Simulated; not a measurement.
# Calculations on CH7AlO

### Relaxation

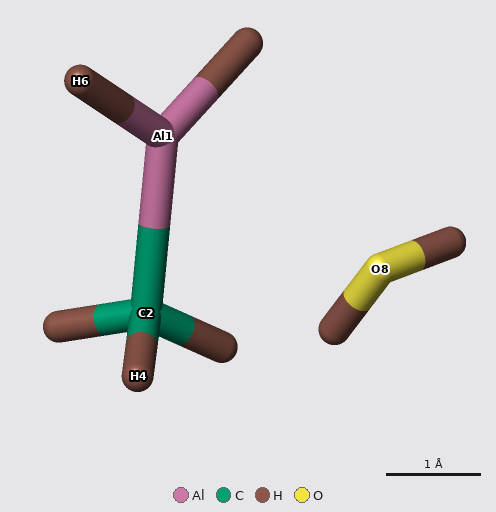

Starting structure of CH$_{7}$AlO. Style: stick. Shown at a tilt.

The run was meant to prepare an end point of a later path (reaction) calculation, from a guessed geometry; whether the relaxed structure still is that end point isn't judged here.

Computed with RKS PBE0-D4/6-31G*.

The input:
```yaml
crystal:
  periodic: [false, false, false]
  atoms:
    - { symbol: Al, position_ang: [0.115214, 0.298836, 0.135089] }
    - { symbol: C, position_ang: [0.019193, 0.13355, 2.097206] }
    - { symbol: H, position_ang: [-0.939634, -0.253807, 2.467643] }
    - { symbol: H, position_ang: [0.831244, -0.482363, 2.506106] }
    - { symbol: H, position_ang: [0.137583, 1.120806, 2.567122] }
    - { symbol: H, position_ang: [1.521314, 0.51637, -0.58462] }
    - { symbol: H, position_ang: [-1.239212, 0.395998, -0.712484] }
    - { symbol: O, position_ang: [-0.187385, -2.590028, 0.713224] }
    - { symbol: H, position_ang: [-1.100045, -2.782732, 0.459781] }
    - { symbol: H, position_ang: [-0.269172, -2.103929, 1.566333] }
basis:
  gaussian: { orbitals: "6-31G*" }
hamiltonian:
  xc: pbe0
  dispersion: d4
relax:
  f_tol: 0.03
  max_steps: 50
output:
  orbitals: {}
```

Launched with:
```bash
dft run input.yaml --threads 1 --pin off --max-ram 2048MiB --backend cpu --events-out ev --progress --plain --runs-dir out
```

What does the optimiser find from here?

Answer. Over 8 geometry steps the energy falls by 0.637 eV. Largest force component: 0.89 eV/Å at the start, 0.0083 eV/Å at the end. The largest move after the best rigid fit is that of H9, 0.57 Å. By element the largest moves are H 0.57 Å, O 0.52 Å, Al 0.46 Å, C 0.18 Å. Some distances before and after: Al1–O8 2.962 → 2.056 Å, O8–H10 0.985 → 0.969 Å, Al1–H7 1.601 → 1.615 Å, Al1–C2 1.971 → 1.980 Å. New bonds form, among them: Al1–O8 (2.96 → 2.06 Å). Among the angles between lasting bonds that change: H9–O8–H10 104.3° → 106.7°, H6–Al1–H7 119.9° → 117.5°. The run took 20 s on 1 thread of Intel(R) Xeon(R) Platinum 8375C CPU @ 2.90GHz (Ice Lake), with other jobs on the host, peak memory 0.15 GiB.

The structure at the end:

```xyz
10

Al    0.0375   -0.1272    0.2958
C     0.0200    0.2472    2.2398
H    -0.9233   -0.0242    2.7328
H     0.8363   -0.2497    2.7824
H     0.1578    1.3220    2.4192
H     1.4120    0.0608   -0.5056
H    -1.3389    0.0641   -0.5273
O    -0.1459   -2.1718    0.4114
H    -0.9990   -2.4226    0.0263
H    -0.1675   -2.4460    1.3405
```

After the run, drawn alike:

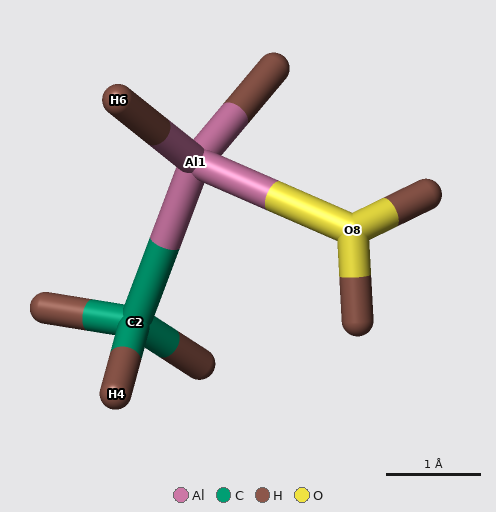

### Relaxation

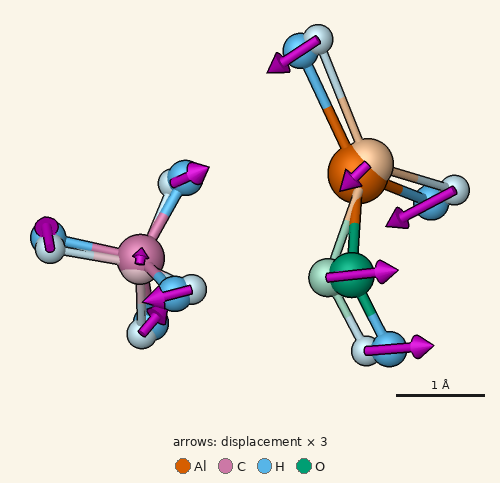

This is a relaxation of CH₇AlO. The starting structure is drawn faded, the final one solid; purple arrows show the displacements, magnified 3 times. The two geometries are superimposed by the best rigid fit.

Style: ball-and-stick. Shown from a free direction.

The run was meant to prepare an end point of a later path (reaction) calculation, from a guessed geometry; whether the relaxed structure still is that end point isn't judged here.

Theory: RKS PBE0-D4/6-31G*. Set-up: no spin polarisation; force threshold 0.03 eV/Å; at most 50 steps.

Describe the change and its energy.

Answer. After 7 geometry steps the energy has fallen by 1.75 kcal/mol. Largest force component: 0.7 eV/Å at the start, 0.026 eV/Å at the end. The largest move after the best rigid fit is that of an H atom, 0.33 Å. By element the largest moves are H 0.33 Å, O 0.32 Å, Al 0.16 Å, C 0.07 Å. Some distances before and after: Al–C 3.167 → 3.006 Å, Al–O 1.754 → 1.719 Å, C–H 1.104 → 1.097 Å. Among the angles between lasting bonds that change: Al–O–H 115.2° → 118.0°.

Limits of the set-up: the start holds two separate molecules, 2.2 Å apart at their closest, whose relative position is a soft coordinate.

### Path

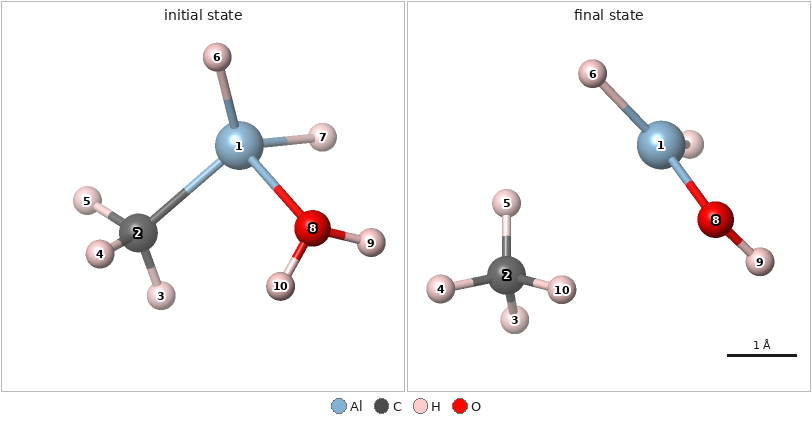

The two relaxed end points of a path for CH$_{7}$AlO. A ball-and-stick model, seen at a tilt.

The calculation used an electronic-structure code, RKS PBE0-D4/6-31G*.

Set-up: 9 movable images; climbing image; force threshold 0.05 eV/Å; iteration limit 56.

Start:
```xyz
10

Al    0.0394   -0.1207    0.2997
C     0.0120    0.2396    2.2463
H    -0.9323   -0.0388    2.7331
H     0.8279   -0.2581    2.7888
H     0.1450    1.3136    2.4339
H     1.4166    0.0782   -0.4943
H    -1.3342    0.0713   -0.5280
O    -0.1368   -2.1668    0.3998
H    -0.9872   -2.4180    0.0093
H    -0.1613   -2.4477    1.3269
```

End:
```xyz
10

Al   -0.0343   -0.5293   -0.3700
C    -0.0019   -0.1472    2.6112
H    -0.9629    0.0095    3.1061
H     0.8080   -0.1444    3.3445
H     0.1714    0.6790    1.9097
H     1.4171    0.0883   -0.5132
H    -1.3844    0.3152   -0.4545
O    -0.1213   -2.2444   -0.2857
H    -0.9928   -2.6508   -0.2425
H    -0.0097   -1.1231    2.1097
```

Question: Predict the minimum-energy path and its barrier.

Answer: Forward barrier 0.70 eV, backward barrier 1.41 eV, with image 5 at the top; the reaction energy is −0.70 eV. Breaking: Al1–C2 (1.98 → 2.14 at the top → 3.01 Å), O8–H10 (0.97 → 1.21 at the top → 2.65 Å). Forming: C2–H10 (2.85 → 1.48 at the top → 1.10 Å). The band is converged. At the top, the vibrational analysis gives one imaginary mode (1290i cm⁻¹), as a transition state must have.

Energies of the converged images:

```tsv
image	path (Å)	E (eV)
0	0.00	0.000
1	0.30	0.013
2	0.60	0.074
3	0.90	0.222
4	1.20	0.468
5	1.50	0.703
6	1.84	0.154
7	2.19	-0.419
8	2.54	-0.625
9	2.89	-0.689
10	3.23	-0.702
```

The geometry at the top of the path:

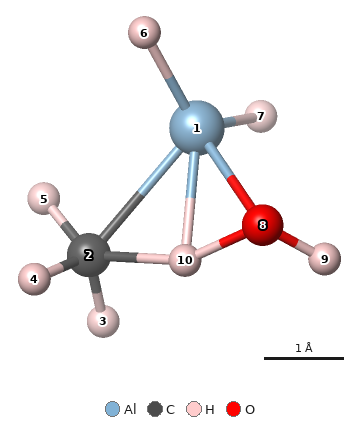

Cost: 3 min on 1 thread of Intel(R) Xeon(R) Platinum 8375C CPU @ 2.90GHz (Ice Lake), with other jobs on the host, peak memory 0.14 GiB.
